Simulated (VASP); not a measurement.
# FeGe2 with PBEsol + U: from relaxation to properties, part 10 of 13

What structure does FeGe2 take at this level, and what are its properties? The start is a computed cell from the Materials Project.

VASP 6.6.1, plane waves and PAW; the level of theory is named at each step.

Still holding for the runs below: The magnetic order is the lowest of the few collinear ones that converged above; longer or canted patterns were not tried. The cell is doubled for it, so bands and modes from the zone boundary of the chemical cell fold onto Γ and the labels are those of the larger cell. A U on the itinerant d states of such a compound is hard to justify; it moves the bands at the Fermi level and favours large moments.

So far. Step 10 (Density, ELF and potential (PBEsol + U)): In this run the pressure is -0.02 GPa, small enough to go on. Step 11 (Band structure (PBEsol + U)): There is no gap at this level. The relaxed cell has a = 6.058, c = 4.967 Å (conventional setting).

## (12) Total and projected DOS (PBEsol + U)

Level of this step: PBEsol, DFT+U (Fe d 5 eV), spin-polarised from an antiferromagnetic start; plane waves and PAW (Fe, Ge_d) (VASP).

A density of states needs more k-points than a total energy; ISMEAR = -5 takes tetrahedra, and LORBIT projects the states on the PAW spheres. The mesh is finer than in the run before.

Contents of INCAR:

```
SYSTEM = FeGe2
PREC = Accurate
ENCUT = 410
EDIFF = 1E-06
NELM = 100
ISMEAR = -5
SIGMA = 0.05
LREAL = .FALSE.
ALGO = Normal
GGA = PS
NBANDS = 111
ISPIN = 2
MAGMOM = 2.891 -2.891 2.891 -2.891 0 0 0 0 0 0 0 0
LDAU = .TRUE.
LDAUTYPE = 2
LDAUL = 2 -1
LDAUU = 5 0
LDAUJ = 0 0
LDAUPRINT = 1
LASPH = .TRUE.
LMAXMIX = 4
LORBIT = 11
LWAVE = .FALSE.
LCHARG = .FALSE.
KPAR = 8
NEDOS = 2001
```

Contents of POSCAR:

```
FeGe2
1.0
    0.0000000000      0.0000000000      4.9670137508
    0.0000000000      6.0584585696      0.0000000000
   -6.0584585696      0.0000000000      0.0000000000
Fe Ge
4 8
Direct
    0.7500000000      0.0000000000      0.0000000000
    0.2500000000      0.5000000000      0.5000000000
    0.2500000000      0.0000000000      0.0000000000
    0.7500000000      0.5000000000      0.5000000000
    0.0000000000      0.1537913001      0.3462086999
    0.5000000000      0.6537913001      0.8462086999
    0.0000000000      0.3462086999      0.8462086999
    0.5000000000      0.8462086999      0.3462086999
    0.5000000000      0.1537913001      0.6537913001
    0.0000000000      0.6537913001      0.1537913001
    0.5000000000      0.3462086999      0.1537913001
    0.0000000000      0.8462086999      0.6537913001
```

Contents of KPOINTS:

```
Automatic mesh
0
Gamma
7 6 6
0 0 0
```

PAW data sets: Fe and Ge_d (PBE family, release 64).

The run is started by

```sh
$ mpirun -np 8 vasp_std
```

Output:

```text
[... set-up lines as in an earlier step ...]
 entering main loop
       N       E                     dE             d eps       ncg     rms          rms(c)
DAV:   1     0.159691982682E+04    0.15969E+04   -0.43133E+04 22102   0.314E+03
DAV:   2     0.308991044639E+03   -0.12879E+04   -0.11686E+04 17760   0.821E+02
DAV:   3    -0.288154112449E+02   -0.33781E+03   -0.31314E+03 17760   0.220E+02
DAV:   4    -0.628519312297E+02   -0.34037E+02   -0.32923E+02 19761   0.786E+01
DAV:   5    -0.639023505813E+02   -0.10504E+01   -0.10450E+01 19968   0.171E+01    0.274E+01
DAV:   6    -0.716220218256E+02   -0.77197E+01   -0.37387E+01 20600   0.620E+01    0.450E+01
DAV:   7    -0.598142852006E+02    0.11808E+02   -0.20773E+01 19999   0.458E+01    0.866E+00
DAV:   8    -0.603428389081E+02   -0.52855E+00   -0.21029E+00 22760   0.666E+00    0.535E+00
DAV:   9    -0.605097390349E+02   -0.16690E+00   -0.39015E-01 22903   0.449E+00    0.211E+00
DAV:  10    -0.606092933579E+02   -0.99554E-01   -0.15627E-01 22088   0.186E+00    0.117E+00
DAV:  11    -0.606910016589E+02   -0.81708E-01   -0.69606E-02 22399   0.121E+00    0.692E-01
DAV:  12    -0.607348186191E+02   -0.43817E-01   -0.34408E-02 22107   0.649E-01    0.456E-01
DAV:  13    -0.607474749076E+02   -0.12656E-01   -0.18100E-02 21318   0.523E-01    0.239E-01
DAV:  14    -0.607502172213E+02   -0.27423E-02   -0.68079E-03 22104   0.278E-01    0.129E-01
DAV:  15    -0.607504243676E+02   -0.20715E-03   -0.92613E-04 20796   0.118E-01    0.740E-02
DAV:  16    -0.607504939504E+02   -0.69583E-04   -0.10489E-04 18528   0.422E-02    0.361E-02
DAV:  17    -0.607504905997E+02    0.33507E-05   -0.35689E-05 16529   0.222E-02    0.172E-02
DAV:  18    -0.607504823791E+02    0.82206E-05   -0.39126E-06 15288   0.970E-03    0.917E-03
DAV:  19    -0.607504792963E+02    0.30828E-05   -0.54577E-07 11481   0.369E-03    0.249E-03
DAV:  20    -0.607504768591E+02    0.24372E-05   -0.29045E-07 10748   0.236E-03    0.115E-03
DAV:  21    -0.607504758992E+02    0.95993E-06   -0.10697E-07 10350   0.126E-03
   1 F= -.60750476E+02 E0= -.60750476E+02  d E =0.000000E+00  mag=     0.0000
 -----------------------------------------------------------------------------
|                                                                             |
|           W    W    AA    RRRRR   N    N  II  N    N   GGGG   !!!           |
|           W    W   A  A   R    R  NN   N  II  NN   N  G    G  !!!           |
|           W    W  A    A  R    R  N N  N  II  N N  N  G       !!!           |
|           W WW W  AAAAAA  RRRRR   N  N N  II  N  N N  G  GGG   !            |
|           WW  WW  A    A  R   R   N   NN  II  N   NN  G    G                |
|           W    W  A    A  R    R  N    N  II  N    N   GGGG   !!!           |
|                                                                             |
|     Tetrahedron method does not include variations of the Fermi             |
|     occupations, so forces and stress will be inaccurate. We suggest        |
|     using a different smearing scheme ISMEAR = 1 or 2 for metals in         |
|     relaxations.                                                            |
|                                                                             |
 -----------------------------------------------------------------------------
```

Run time: 2.7 min. Hardware: 8 MPI ranks of Intel Xeon 6975P-C (Granite Rapids), shared host; peak memory 6.5 GiB; 18 min of CPU time.

From OUTCAR (step 12):

```text
   k-points           NKPTS =     40   k-points in BZ     NKDIM =     40   number of bands    NBANDS=    111

   NELECT =     144.0000    total number of electrons

atom =   1  type =  1  l = 2

 onsite density matrix

spin component  1

  0.9222 -0.0000 -0.0000  0.0000 -0.0000
 -0.0000  0.9312 -0.0000 -0.0000  0.0000
 -0.0000 -0.0000  0.9266 -0.0000  0.0000
  0.0000 -0.0000 -0.0000  0.9312 -0.0000
 -0.0000  0.0000  0.0000 -0.0000  0.9072

spin component  2

  0.1500 -0.0000  0.0000 -0.0000  0.0000
 -0.0000  0.1502  0.0000  0.0000 -0.0000
  0.0000  0.0000  0.6035  0.0000 -0.0000
 -0.0000  0.0000  0.0000  0.1502  0.0000
  0.0000 -0.0000 -0.0000  0.0000  0.7113

 occupancies and eigenvectors

  o =  0.1500  v =  0.0000  0.0000  0.0000  0.0000  0.0000  1.0000  0.0000  0.0000  0.0000  0.0000      0.0000  0.0000  0.0000  0.0000  0.0000  0.0000  0.0000  0.0000  0.0000  0.0000
  o =  0.1502  v =  0.0000  0.0000  0.0000  0.0000  0.0000  0.0000  0.0004  0.0000 -1.0000  0.0000      0.0000  0.0000  0.0000  0.0000  0.0000  0.0000  0.0000  0.0000  0.0000  0.0000
  o =  0.1502  v =  0.0000  0.0000  0.0000  0.0000  0.0000  0.0000  1.0000 -0.0000  0.0004 -0.0000      0.0000  0.0000  0.0000  0.0000  0.0000  0.0000  0.0000  0.0000  0.0000  0.0000
  o =  0.6035  v =  0.0000  0.0000  0.0000  0.0000  0.0000  0.0000 -0.0000 -1.0000 -0.0000  0.0000      0.0000  0.0000  0.0000  0.0000  0.0000  0.0000  0.0000  0.0000  0.0000  0.0000
  o =  0.7113  v =  0.0000  0.0000  0.0000  0.0000  0.0000  0.0000 -0.0000  0.0000  0.0000  1.0000      0.0000  0.0000  0.0000  0.0000  0.0000  0.0000  0.0000  0.0000  0.0000  0.0000
  o =  0.9072  v =  0.0000 -0.0000 -0.0000 -0.0000  1.0000  0.0000  0.0000  0.0000  0.0000  0.0000      0.0000  0.0000  0.0000  0.0000  0.0000  0.0000  0.0000  0.0000  0.0000  0.0000
  o =  0.9222  v =  1.0000  0.0000  0.0000  0.0000  0.0000  0.0000  0.0000  0.0000  0.0000  0.0000      0.0000  0.0000  0.0000  0.0000  0.0000  0.0000  0.0000  0.0000  0.0000  0.0000
  o =  0.9266  v =  0.0000 -0.0000 -1.0000  0.0000 -0.0000  0.0000  0.0000  0.0000  0.0000  0.0000      0.0000  0.0000  0.0000  0.0000  0.0000  0.0000  0.0000  0.0000  0.0000  0.0000
  o =  0.9312  v =  0.0000  1.0000 -0.0000 -0.0043  0.0000  0.0000  0.0000  0.0000  0.0000  0.0000      0.0000  0.0000  0.0000  0.0000  0.0000  0.0000  0.0000  0.0000  0.0000  0.0000
  o =  0.9312  v =  0.0000  0.0043  0.0000  1.0000  0.0000  0.0000  0.0000  0.0000  0.0000  0.0000      0.0000  0.0000  0.0000  0.0000  0.0000  0.0000  0.0000  0.0000  0.0000  0.0000

atom =   2  type =  1  l = 2

 onsite density matrix

spin component  1

  0.1500  0.0000  0.0000 -0.0000 -0.0000
  0.0000  0.1502  0.0000  0.0000  0.0000
  0.0000  0.0000  0.6035  0.0000 -0.0000
 -0.0000  0.0000  0.0000  0.1502  0.0000
 -0.0000  0.0000 -0.0000  0.0000  0.7113

spin component  2

  0.9222 -0.0000 -0.0000  0.0000  0.0000
 -0.0000  0.9312 -0.0000 -0.0000 -0.0000
 -0.0000 -0.0000  0.9266 -0.0000 -0.0000
  0.0000 -0.0000 -0.0000  0.9312 -0.0000
  0.0000 -0.0000 -0.0000 -0.0000  0.9072

 occupancies and eigenvectors

  o =  0.1500  v =  1.0000  0.0000  0.0000  0.0000  0.0000  0.0000  0.0000  0.0000  0.0000  0.0000      0.0000  0.0000  0.0000  0.0000  0.0000  0.0000  0.0000  0.0000  0.0000  0.0000
  o =  0.1502  v =  0.0000 -0.0458  0.0000 -0.9990 -0.0000  0.0000  0.0000  0.0000  0.0000  0.0000      0.0000  0.0000  0.0000  0.0000  0.0000  0.0000  0.0000  0.0000  0.0000  0.0000
  o =  0.1502  v =  0.0000  0.9990 -0.0000 -0.0458 -0.0000  0.0000  0.0000  0.0000  0.0000  0.0000      0.0000  0.0000  0.0000  0.0000  0.0000  0.0000  0.0000  0.0000  0.0000  0.0000
  o =  0.6035  v =  0.0000 -0.0000 -1.0000 -0.0000 -0.0000  0.0000  0.0000  0.0000  0.0000  0.0000      0.0000  0.0000  0.0000  0.0000  0.0000  0.0000  0.0000  0.0000  0.0000  0.0000
  o =  0.7113  v =  0.0000 -0.0000  0.0000  0.0000 -1.0000  0.0000  0.0000  0.0000  0.0000  0.0000      0.0000  0.0000  0.0000  0.0000  0.0000  0.0000  0.0000  0.0000  0.0000  0.0000
[...]
o =  0.6035  v =  0.0000 -0.0000 -1.0000 -0.0000  0.0000  0.0000  0.0000  0.0000  0.0000  0.0000      0.0000  0.0000  0.0000  0.0000  0.0000  0.0000  0.0000  0.0000  0.0000  0.0000
  o =  0.7113  v =  0.0000  0.0000 -0.0000 -0.0000 -1.0000  0.0000  0.0000  0.0000  0.0000  0.0000      0.0000  0.0000  0.0000  0.0000  0.0000  0.0000  0.0000  0.0000  0.0000  0.0000
  o =  0.9072  v =  0.0000  0.0000  0.0000  0.0000  0.0000  0.0000  0.0000 -0.0000 -0.0000 -1.0000      0.0000  0.0000  0.0000  0.0000  0.0000  0.0000  0.0000  0.0000  0.0000  0.0000
  o =  0.9222  v =  0.0000  0.0000  0.0000  0.0000  0.0000  1.0000  0.0000  0.0000  0.0000  0.0000      0.0000  0.0000  0.0000  0.0000  0.0000  0.0000  0.0000  0.0000  0.0000  0.0000
  o =  0.9266  v =  0.0000  0.0000  0.0000  0.0000  0.0000  0.0000  0.0000 -1.0000  0.0000  0.0000      0.0000  0.0000  0.0000  0.0000  0.0000  0.0000  0.0000  0.0000  0.0000  0.0000
  o =  0.9312  v =  0.0000  0.0000  0.0000  0.0000  0.0000  0.0000 -0.5596  0.0000  0.8288 -0.0000      0.0000  0.0000  0.0000  0.0000  0.0000  0.0000  0.0000  0.0000  0.0000  0.0000
  o =  0.9312  v =  0.0000  0.0000  0.0000  0.0000  0.0000  0.0000 -0.8288 -0.0000 -0.5596 -0.0000      0.0000  0.0000  0.0000  0.0000  0.0000  0.0000  0.0000  0.0000  0.0000  0.0000

 E-fermi :   7.3458

 spin component 1
 k-point     1 :       0.0000    0.0000    0.0000
  band No.  band energies     occupation
    ...
     68       5.4212      1.00000
     69       5.4265      1.00000
     70       5.6122      1.00000
     71       7.1645      1.00000
     72       7.3949      0.73398
     73       7.5274     -0.00873
     74       7.6978      0.00000
     75       7.6978      0.00000
     76       7.7476      0.00000
     77       8.3594      0.00000
    ...

 k-point     2 :       0.1429    0.0000    0.0000
  band No.  band energies     occupation
    ...
     68       5.6261      1.00000
     69       5.6382      1.00000
     70       5.6383      1.00000
     71       6.1728      1.00000
     72       7.5605      0.64284
     73       7.5605     -0.00004
     74       7.6949      0.00000
     75       7.7579      0.00000
     76       7.9383      0.00000
     77       8.5831      0.00000
    ...

  Total       -0.3868868     -0.3868868     -0.6345595      0.0000000     -0.0000000      0.0000000
  in kB       -3.3999686     -3.3999686     -5.5765199      0.0000000     -0.0000000      0.0000000
  external PRESSURE =      -4.1254857 kB  Pullay stress =       0.0000000 kB

 POSITION                                       TOTAL-FORCE (eV/Angst)
 -----------------------------------------------------------------------------------
      0.00000      0.00000      3.72526        -0.000000     -0.000000      0.000000
     -3.02923      3.02923      1.24175        -0.000000     -0.000000     -0.000000
      0.00000      0.00000      1.24175        -0.000000     -0.000000     -0.000000
     -3.02923      3.02923      3.72526        -0.000000     -0.000000      0.000000
     -2.09749      0.93174      0.00000        -0.018157     -0.018157      0.000000
     -5.12672      3.96097      2.48351        -0.018157     -0.018157      0.000000
     -5.12672      2.09749      0.00000        -0.018157      0.018157     -0.000000
     -2.09749      5.12672      2.48351        -0.018157      0.018157      0.000000
     -3.96097      0.93174      2.48351         0.018157     -0.018157      0.000000
     -0.93174      3.96097      0.00000         0.018157     -0.018157     -0.000000
     -0.93174      2.09749      2.48351         0.018157      0.018157      0.000000
     -3.96097      5.12672      0.00000         0.018157      0.018157     -0.000000
 -----------------------------------------------------------------------------------
    total drift:                                0.000000     -0.000000      0.000000

  FREE ENERGIE OF THE ION-ELECTRON SYSTEM (eV)
  ---------------------------------------------------
  free  energy   TOTEN  =       -60.7504758992 eV

  energy  without entropy=      -60.7504758992  energy(sigma->0) =      -60.75047590

 magnetization (x)
# of ion       s       p       d       tot
------------------------------------------
    1        0.012   0.010   2.850   2.872
    2       -0.012  -0.010  -2.850  -2.872
    3        0.012   0.010   2.850   2.872
    4       -0.012  -0.010  -2.850  -2.872
    5        0.000   0.000   0.000   0.000
    6        0.000   0.000   0.000   0.000
    7        0.000   0.000   0.000   0.000
    8        0.000   0.000   0.000   0.000
    9        0.000   0.000   0.000   0.000
   10        0.000   0.000   0.000   0.000
   11        0.000   0.000   0.000   0.000
   12        0.000   0.000   0.000   0.000
--------------------------------------------------
tot         -0.000   0.000   0.000  -0.000

[... 7 parts as in an earlier step ...]

[... 9 further parts left out ...]
```

With tetrahedra the forces and stress of a metal are not exact derivatives of the energy.

Numbers from this step:

```
SCF cycles             : 21
irreducible k-points   : 40
free energy (TOTEN)    : -60.7505 eV
Fermi energy           : 7.346 eV
pressure               : -0.4125 GPa
DOS at the Fermi level : 4.146 states/eV/cell
```

The density of states has structure finer than the step of the table below, so its rows give means over 1 eV, whole bins alone (the curve runs from -12.0 to 2.02 eV). Peaks (eV: height): total -5.3: 13.2, -4.4: 16.3, -4.2: 16.3, -1.5: 12.0; Fe d -5.3: 8.19, -4.4: 12.2, -4.2: 11.8, -1.5: 6.51; Ge p -2.1: 2.07, -1.9: 2.05, -1.7: 2.00, 1.8: 1.98; Ge s -10.9: 1.13, -9.8: 1.62, -8.7: 2.04, -7.7: 2.86; Fe p -4.5: 0.377, -2.6: 0.449, -2.1: 0.487, -1.8: 0.503.

States under -12.0 eV and over 2.0 eV are left out; both spin channels agree and are summed. Density of states against energy, zero at the Fermi level; means over each step; values in states/eV/cell:

```csv
energy (eV),total,Fe d,Ge p,Ge s,Fe p,Fe s
-11,1.83,0.0177,0.0870,0.882,0.0473,0.0612
-10,2.46,0.0608,0.156,1.13,0.0657,0.115
-9,3.30,0.170,0.205,1.54,0.109,0.108
-8,4.66,0.610,0.197,2.24,0.121,0.0951
-7,1.73,0.395,0.0662,0.744,0.0430,0.0399
-6,5.33,2.92,0.679,0.226,0.0840,0.252
-5,10.9,7.23,1.02,0.408,0.207,0.238
-4,9.21,5.48,1.11,0.380,0.224,0.218
-3,5.42,1.73,1.22,0.318,0.275,0.163
-2,8.35,3.53,1.72,0.266,0.404,0.111
-1,6.87,2.70,1.56,0.263,0.287,0.0749
0,4.04,1.30,1.000,0.309,0.158,0.0602
1,5.70,2.25,1.27,0.413,0.157,0.0866
```

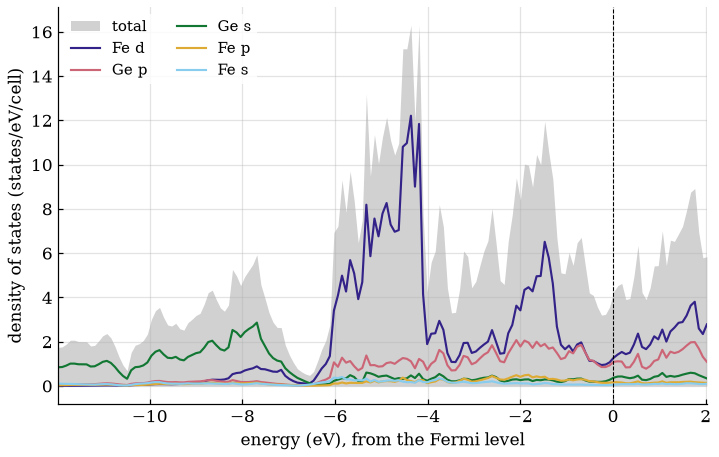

Density of states against energy.

The finer mesh and the other smearing move the Fermi level by -0.02 eV from the 5×4×4 run, a small shift, which tests the Fermi level alone. Of the states within 0.3 eV of the Fermi level, the largest shares in the PAW spheres are Fe d 32 %, Ge p 25 % and Ge s 8 %. The rest lies in smaller channels or between the spheres.

[end of part 10 of 13]

[Lines on the potential files, build, host, timing and source positions are cut from VASP's logs without a mark.]

[Logs are printed without paths, hosts, clocks, repeated set-up lines and the standing remarks that a program may print on its own settings, such as how far it seeks lower states.]

[Hosts, paths, dates, database ids (printed as entryN), source tags and the programs' standing remarks are cut or masked in the printed files.]

[A measured line is paired with the nearest computed mode of its activity, which favours agreement.]

[In band tables of VASP the shares of atoms and orbitals are scaled to a sum of 1 inside the atoms' spheres.]
